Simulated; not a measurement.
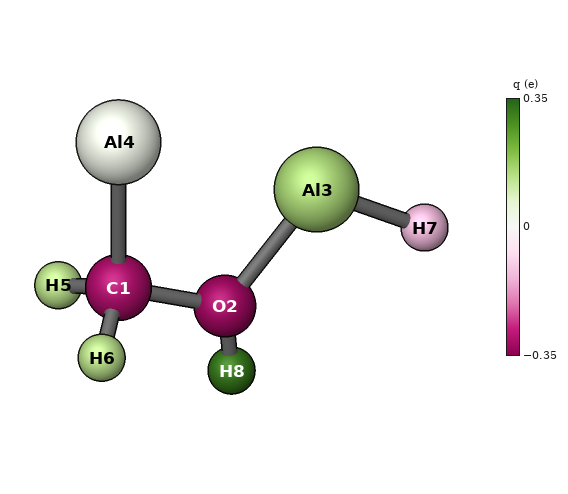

Atoms are coloured by their Mulliken charges. Computed geometry: PBE0-D4/def2-TZVP optimisation. No frequency run is at hand to confirm it as a minimum. Method: RKS PBE0-D4/def2-TZVP.

List the Mulliken charges.

```csv
atom,value (e)
C1,−0.31
O2,−0.32
Al3,0.15
Al4,0.02
H5,0.13
H6,0.13
H7,−0.13
H8,0.32
```

Mulliken values depend strongly on the basis set and can even reverse the polarity of a bond.

Timing: the PBE0-D4/def2-TZVP run behind this (8 atoms in its input) took 30 s (wall time) on 2 threads of Arm Neoverse V2. The host was shared with other jobs. The program was a development build.
